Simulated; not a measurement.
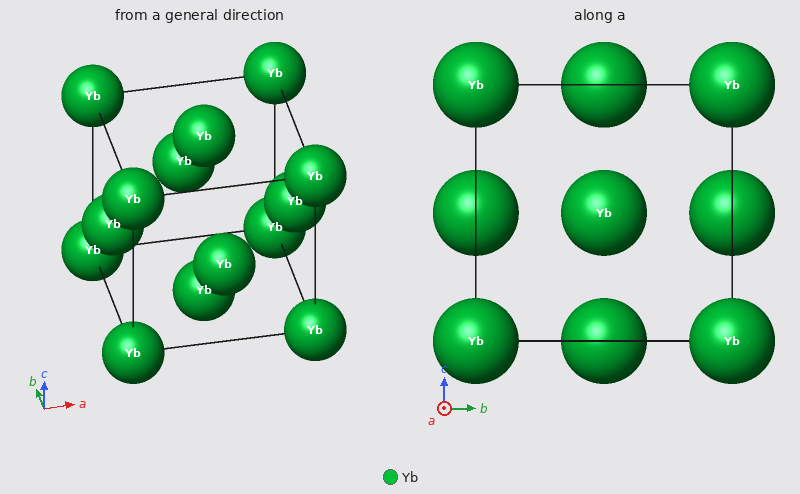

Crystal structure, spheres-only style, seen from a general direction and along the a axis. The wireframe shows the conventional unit cell.

### How many atoms are there in one cell?

4 (ytterbium), counting shared atoms by their share.

### Lattice type?

Face-centred cubic.

### What is the Hermann-Mauguin symbol of the space group?

Fm-3m (No. 225), with Yb on 4a.

### Which textbook structure type do you recognise?

Face-centred cubic (Cu type).

Provenance: the standard structure of this element. The cell was then strained or its atoms displaced on purpose. A calculation with the program used it as input.

At this level of theory the cell isn't at rest (stretched, at -4 GPa), so its distances can differ from those at equilibrium, the more so the softer the solid.

Run time: the LDA single point behind this took 2 s on 4 threads (processor not recorded). The program was a development build.
